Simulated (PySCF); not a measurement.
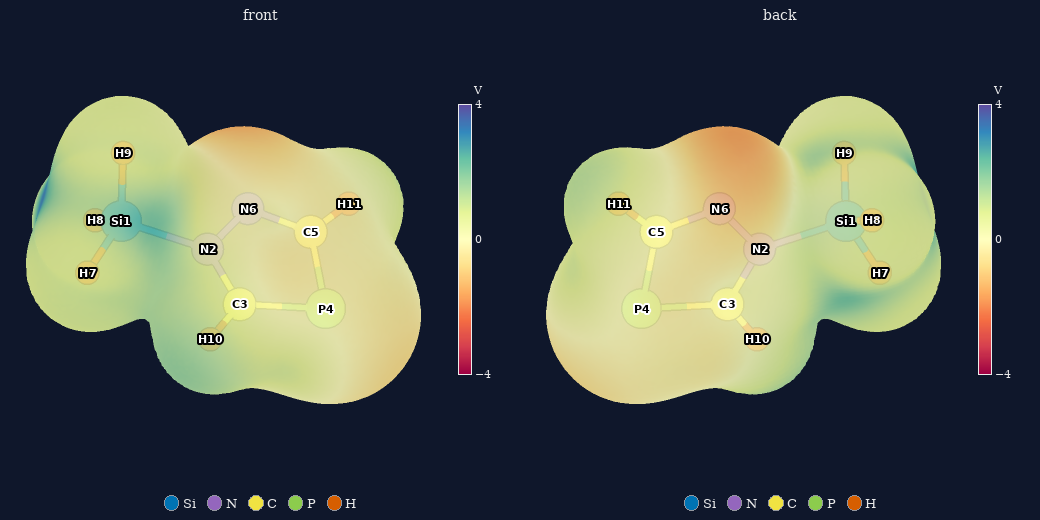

The picture shows: C₂H₅N₂PSi. The molecular electrostatic potential painted on the density surface at 0.004 e/bohr³, seen from the front and from behind; red is negative and blue positive.

Geometry: GFN2-xTB.

These are results of wB97X-D/def2-SVPD, SCF density, gas phase (PySCF 2.14.0), not measurements.

```xyz
11

Si   -1.8059    0.1021    0.0146
N    -0.0510   -0.0713    0.0249
C     0.7406   -1.1045    0.3790
P     2.4135   -0.7649    0.2040
C     1.8881    0.8247   -0.3595
N     0.6013    1.0109   -0.3895
H    -2.2998   -1.1870    0.4955
H    -2.1802    0.3756   -1.3674
H    -2.1126    1.2021    0.9208
H     0.2775   -2.0118    0.7225
H     2.5340    1.6269   -0.6710
```

Q: Which sites attract a positive test charge, and which a negative one?

A: A positive charge is drawn to the negative regions and a negative charge to the positive ones. The most negative region (about −1.7 V, or −39 kcal/mol for a unit charge) lies over N6, the most positive (about +3.0 V, or +69 kcal/mol for a unit charge) over Si1. N6 is a likely acceptor of a hydrogen bond.

Q: How polar is the molecule by this calculation?

A: Its dipole moment is 2.39 D.

The TDDFT wB97X-D/def2-SVPD run behind this (11 atoms in its input) needed 61 s on one thread (processor not recorded).
